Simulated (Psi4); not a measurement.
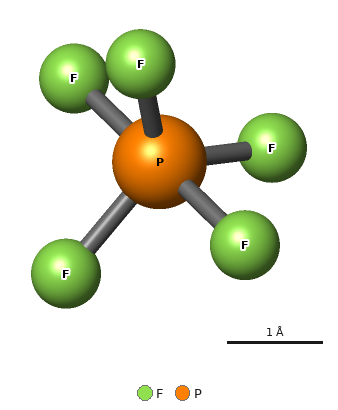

**Figure 1.** The input geometry (ball-and-stick view, seen at a tilt). Bond lengths as drawn: F–P 1.54 to 1.58 Å.

# Run report: PF$_{5}$ (charge +1), single-point calculation

- system: PF$_{5}$, charge +1, multiplicity 2
- method: revPBE/cc-pVDZ, UKS (Psi4 1.11)

The run did not end well. The geometry is that of the parent species in another charge or spin state. The geometry comes from this level: PBE0-D4/def2-TZVP.

What the program printed
```
Psi4 1.11 release

   => Loading Basis Set <=

    Name: CC-PVDZ
    Role: ORBITAL
    Keyword: BASIS

         ---------------------------------------------------------
                                   SCF
                              UKS Reference
                        1 Threads,   2098 MiB Core
         ---------------------------------------------------------

  ==> Geometry <==

    Molecular point group: c1
    Full point group: C1

    Geometry (in Angstrom), charge = 1, multiplicity = 2:

       Center              X                  Y                   Z               Mass
    ------------   -----------------  -----------------  -----------------  -----------------
         F           -0.029730000000    -1.188601508219     0.981751508219    18.998403162730
         P            0.000000000000    -0.000001508219     0.000001508219    30.973761998420
         F           -1.313890000000     0.531258491781    -0.607418491781    18.998403162730
         F            0.153700000000    -1.003061508219    -1.209738491781    18.998403162730
         F            1.343610000000     0.657348491781    -0.374338491781    18.998403162730
         F           -0.153690000000     1.003058491781     1.209741508219    18.998403162730

  Running in c1 symmetry.

  Rotational constants: A =      0.12440  B =      0.10375  C =      0.10375 [cm^-1]
  Rotational constants: A =   3729.55711  B =   3110.27357  C =   3110.24630 [MHz]
  Nuclear repulsion =  407.732982452715078

  Charge       = 1
  Multiplicity = 2
  Electrons    = 59
  Nalpha       = 30
  Nbeta        = 29

  ==> Algorithm <==

  SCF Algorithm Type is PK.
  DIIS enabled.
  MOM disabled.
  Fractional occupation disabled.
  Guess Type is SAP.
  Energy threshold   = 1.00e-09
  Density threshold  = 1.00e-06
  Integral threshold = 1.00e-12

  ==> Primary Basis <==

  Basis Set: CC-PVDZ
    Blend: CC-PVDZ
    Number of shells: 38
    Number of basis functions: 88
    Number of Cartesian functions: 94
    Spherical Harmonics?: true
    Max angular momentum: 2

  ==> DFT Potential <==

   => LibXC <=

    Version 7.1.2

   => Composite Functional: REVPBE <=

    revPBE GGA Exchange-Correlation Functional

    Deriv               =              1
    GGA                 =           TRUE
    Meta                =          FALSE

    Exchange Hybrid     =          FALSE
    MP2 Hybrid          =          FALSE

   => Exchange Functionals <=

    1.0000   XC_GGA_X_PBE_R

   => Correlation Functionals <=

    1.0000     XC_GGA_C_PBE

   => LibXC Density Thresholds  <==

    XC_GGA_C_PBE:  1.00E-12
    XC_GGA_X_PBE_R:  1.00E-15

   => Molecular Quadrature <=

    Radial Scheme          =       TREUTLER
    Pruning Scheme         =           NONE
    Nuclear Scheme         =       TREUTLER

    Blocking Scheme        =         OCTREE
    BS radius alpha        =              1
    Pruning alpha          =              1
    Radial Points          =             99
    Spherical Points       =            590
    Total Points           =         334111
    Total Blocks           =           2478
    Max Points             =            256
    Max Functions          =             88
    Weights Tolerance      =       1.00E-15

  ==> Integral Setup <==

  Using in-core PK algorithm.
   Calculation information:
      Number of atoms:                   6
      Number of AO shells:              38
      Number of primitives:            160
      Number of atomic orbitals:        94
      Number of basis functions:        88

      Integral cutoff                 1.00e-12
      Number of threads:                 1

  Performing in-core PK
  Using 15338972 doubles for integral storage.
  We computed 256090 shell quartets total.
  Whereas there are 274911 unique shell quartets.

  ==> DiskJK: Disk-Based J/K Matrices <==

    J tasked:                  Yes
    K tasked:                   No
    wK tasked:                  No
    Memory [MiB]:              898
    Schwarz Cutoff:          1E-12

  Cached 100.0% of DFT collocation blocks in 0.659 [GiB].

  Minimum eigenvalue in the overlap matrix is 2.7716773488E-02.
  Reciprocal condition number of the overlap matrix is 8.4645154885E-03.
    Using symmetric orthogonalization.

  ==> Pre-Iterations <==

  ==> SAP guess <==

   => Molecular Quadrature <=

    Radial Scheme          =       TREUTLER
    Pruning Scheme         =           NONE
    Nuclear Scheme         =       TREUTLER

    Blocking Scheme        =         OCTREE
    BS radius alpha        =              1
    Pruning alpha          =              1
    Radial Points          =             99
    Spherical Points       =            590
    Total Points           =         334111
    Total Blocks           =           2478
    Max Points             =            256
    Max Functions          =             88
    Weights Tolerance      =       1.00E-15

   -------------------------------------------------------
    Irrep   Nso     Nmo     Nalpha   Nbeta   Ndocc  Nsocc
   -------------------------------------------------------
     A         88      88      30      29      29       1
   -------------------------------------------------------
    Total      88      88      30      29      29       1
   -------------------------------------------------------

  ==> Iterations <==

                        Total Energy        Delta E     RMS |[F,P]|

   @UKS iter   1:  -839.79519084787705   -8.39795e+02   7.32498e-03 ADIIS/DIIS
   @UKS iter   2:  -839.70721193548741    8.79789e-02   8.73600e-03 ADIIS/DIIS/DAMP=30%
   @UKS iter   3:  -839.44866983713109    2.58542e-01   7.42244e-03 ADIIS/DIIS/DAMP=30%
   @UKS iter   4:  -839.60648263567487   -1.57813e-01   4.69558e-03 ADIIS/DIIS/DAMP=30%
   @UKS iter   5:  -839.78321940678211   -1.76737e-01   5.10036e-03 ADIIS/DIIS/DAMP=30%
   @UKS iter   6:  -839.87254437243121   -8.93250e-02   2.46678e-03 ADIIS/DIIS/DAMP=30%
   @UKS iter   7:  -839.94236083853434   -6.98165e-02   2.24135e-03 ADIIS/DIIS/DAMP=30%
   @UKS iter   8:  -839.91896873972632    2.33921e-02   2.04029e-03 ADIIS/DIIS/DAMP=30%
   @UKS iter   9:  -839.90961984430430    9.34890e-03   1.61305e-03 ADIIS/DIIS/DAMP=30%
   @UKS iter  10:  -839.92167413954314   -1.20543e-02   1.52791e-03 ADIIS/DIIS/DAMP=30%
[... 130 lines of further cycles ...]
   @UKS iter 141:  -839.92294173170444    3.38970e-03   2.15054e-03 ADIIS/DIIS/DAMP=30%
   @UKS iter 142:  -839.92082226473303    2.11947e-03   2.43689e-03 ADIIS/DIIS/DAMP=30%
   @UKS iter 143:  -839.91641614186608    4.40612e-03   2.54391e-03 ADIIS/DIIS/DAMP=30%
   @UKS iter 144:  -839.91560414065123    8.12001e-04   2.60592e-03 ADIIS/DIIS/DAMP=30%
   @UKS iter 145:  -839.90819468468294    7.40946e-03   2.91333e-03 ADIIS/DIIS/DAMP=30%
   @UKS iter 146:  -839.91163660082702   -3.44192e-03   2.11959e-03 ADIIS/DIIS/DAMP=30%
   @UKS iter 147:  -839.93977580291755   -2.81392e-02   1.71812e-03 ADIIS/DIIS/DAMP=30%
   @UKS iter 148:  -839.92999313441840    9.78267e-03   1.70898e-03 ADIIS/DIIS/DAMP=30%
   @UKS iter 149:  -839.91412117431867    1.58720e-02   2.71573e-03 ADIIS/DIIS/DAMP=30%
   @UKS iter 150:  -839.90534326475256    8.77791e-03   2.91267e-03 ADIIS/DIIS/DAMP=30%

PsiException: Could not converge SCF iterations in 150 iterations.

  Failed to converge.

psi4.driver.p4util.exceptions.SCFConvergenceError: Could not converge SCF iterations in 150 iterations.

Printing out the relevant lines from the Psithon --> Python processed input file:
    core.set_global_option("DFT_RADIAL_POINTS", 99)
    core.set_global_option("DFT_SPHERICAL_POINTS", 590)
    core.set_global_option("MAXITER", 150)
    core.set_global_option("DAMPING_PERCENTAGE", 30)
    core.set_global_option("GUESS", "sap")
--> E, wfn = energy('revpbe', return_wfn=True)
    oeprop(wfn, 'QUADRUPOLE', 'MULLIKEN_CHARGES', 'LOWDIN_CHARGES', title='REVPBE')

!-------------------------------------------------------!
!                                                       !
!  Could not converge SCF iterations in 150 iterations. !
!                                                       !
!-------------------------------------------------------!

    Psi4 run time: 0:03:06.54
```

This output came from the following input.

The input (input.dat)
```
memory 2.2 GB

molecule {
  1 2
  F     -0.029730    -1.188600     0.981750
  P      0.000000     0.000000     0.000000
  F     -1.313890     0.531260    -0.607420
  F      0.153700    -1.003060    -1.209740
  F      1.343610     0.657350    -0.374340
  F     -0.153690     1.003060     1.209740
  symmetry c1
}

set basis cc-pVDZ
set reference uks
set puream true
set e_convergence 1e-09
set d_convergence 1e-06
set scf_type pk
set dft_radial_points 99
set dft_spherical_points 590
set maxiter 150
set damping_percentage 30
set guess sap

E, wfn = energy('revpbe', return_wfn=True)
oeprop(wfn, 'QUADRUPOLE', 'MULLIKEN_CHARGES', 'LOWDIN_CHARGES', title='REVPBE')
```

Run as:
```bash
psi4 -i input.dat -o output.dat -n 1
```

Outcome

- outcome: not converged
- hardware: 1 thread of Intel Xeon @ 2.90GHz (Ice Lake), 192 GiB of memory available, shared host
- wall time: 3.1 min
- peak memory: 1.1 GiB

Diagnosis

The run did not converge: “Could not converge SCF iterations in 150 iterations.” Its last values are not results.
